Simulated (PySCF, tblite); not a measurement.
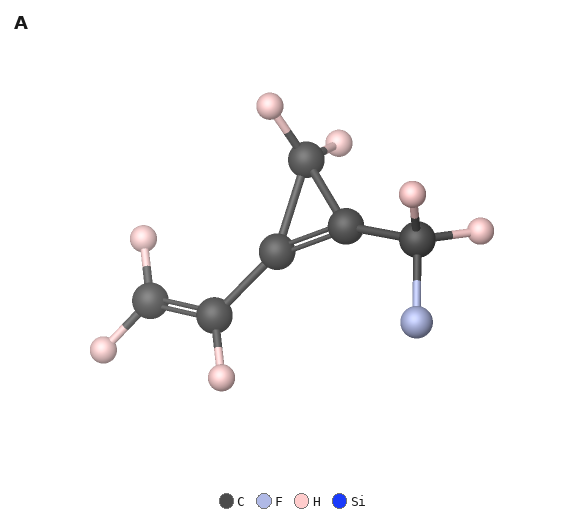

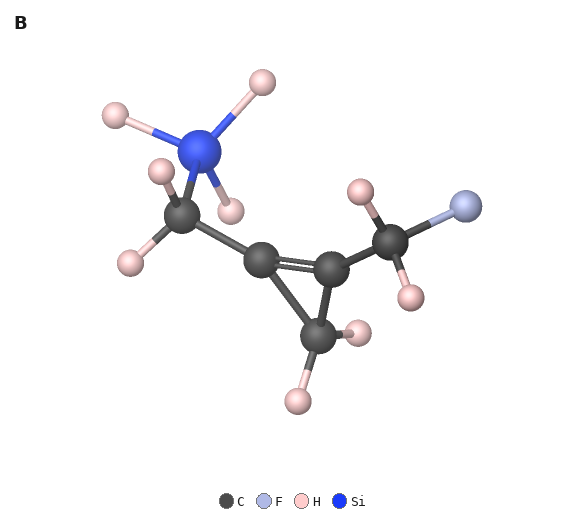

Two related species, optimised with GFN2-xTB; properties computed with PySCF 2.14.0. Both: charge 0, singlet.

### What are A and B?

A is C6H7F (C=CC1=C(CF)C1), B is C5H9FSi (FCC1=C(C[SiH3])C1).

Compare them. With PBE0/def2-SVPD: dipole moment (D), HOMO–LUMO gap (eV), HOMO energy (Kohn–Sham orbital) (eV), lowest vertical singlet excitation (eV), mean static polarisability (bohr³). With PBE0/pcSseg-1: shielding of F (ppm), Hirshfeld charge of F (e), IAO charge of F (e). With GFN2-xTB: mean F–C length (Å).

| quantity | A | B |
| --- | --- | --- |
| dipole moment (D) | 1.30 | 2.51 |
| HOMO–LUMO gap (eV) | 5.43 | 6.56 |
| HOMO energy (Kohn–Sham orbital) (eV) | −6.57 | −6.90 |
| lowest vertical singlet excitation (eV) | 5.09 | 5.79 |
| mean static polarisability (bohr³) | 78.0 | 88.8 |
| shielding of F (ppm) | 423.4 | 419.4 |
| Hirshfeld charge of F (e) | −0.12 | −0.13 |
| IAO charge of F (e) | −0.32 | −0.33 |
| mean F–C length (Å) | 1.376 | 1.385 |

Each is one conformer, and GFN2-xTB frequency runs at these geometries show minima.

The geometry is semi-empirical. Around Si such bond lengths and angles can be off by a tenth of an ångström or more and by several degrees, and values that hang on the shape move with them.

Wall-clock times with 14 to 16 atoms in the input: PBE0/pcSseg-1 NMR shielding in PySCF (2 runs), 41 to 57 s each; TDDFT PBE0/def2-SVPD in PySCF (2 runs), 54 to 74 s each. They ran on one thread of Arm Neoverse N1. Each time covers all that its run computed. The hosts were shared with other jobs, which can slow a run.
